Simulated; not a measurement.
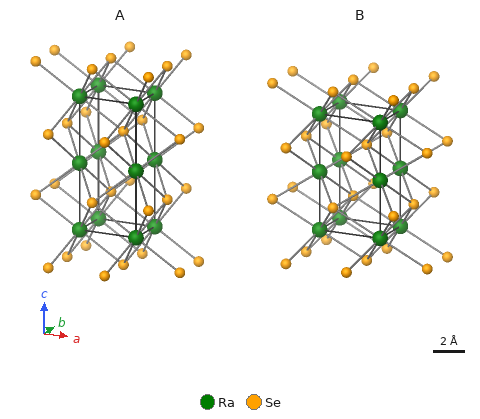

Two geometries of a crystal of RaSe (built on the NiAs type) (coarse preliminary run), drawn at one scale. One is the start of a relaxation, the other its converged end. A ball-and-stick model of the cell of the calculation, seen slightly off an axis.

These are results of DFT PBEsol, scalar-relativistic, plane waves, PAW, not measurements. Set-up: plane-wave cutoff 600 eV; k-point mesh 4 × 4 × 4; occupations gaussian; smearing width 0.05 eV; no spin polarisation; cell relaxed at fixed volume; force threshold 0.04 eV/Å; at most 40 steps.

Question: Which one is relaxed?

Answer: Structure A is the relaxed one. Over 3 accepted moves (4 points after the start) the energy falls by 200 meV per atom. All forces vanish by symmetry, so only the cell relaxes. Pressure: −5.08 GPa at the start and −5.26 GPa at the end. At 1 point the geometry stayed and the basis and grid were re-selected for the new cell (energy shift of less than 0.05 meV per atom at most each time). No atom moves by more than 0.005 Å relative to the cell. The drawn cell changes at constant volume: a = b 5.510 → 5.133 Å (−6.8 %), c 7.680 → 8.850 Å (+15.2 %). Near-neighbour distances that change, for instance: Ra–Se 3.716 → 3.698 Å. Bond angles that change, for instance: Ra–Se–Ra 62.2° → 73.5°, Ra–Se–Ra 95.7° → 87.9°, Se–Ra–Se 95.7° → 87.9°. The space group stays P6_3/mmc (No. 194).

Run time: the PBEsol fixed-volume relaxation behind this (4 atoms in its input) needed 19 s of wall time on 4 threads of Arm Neoverse V1. The command was `dft run input.yaml --threads 4 --pin off --max-ram 8192MiB --backend cpu --events-out ev --progress --plain --runs-dir out`. The host was shared, so the time is rough. The program was a development build.
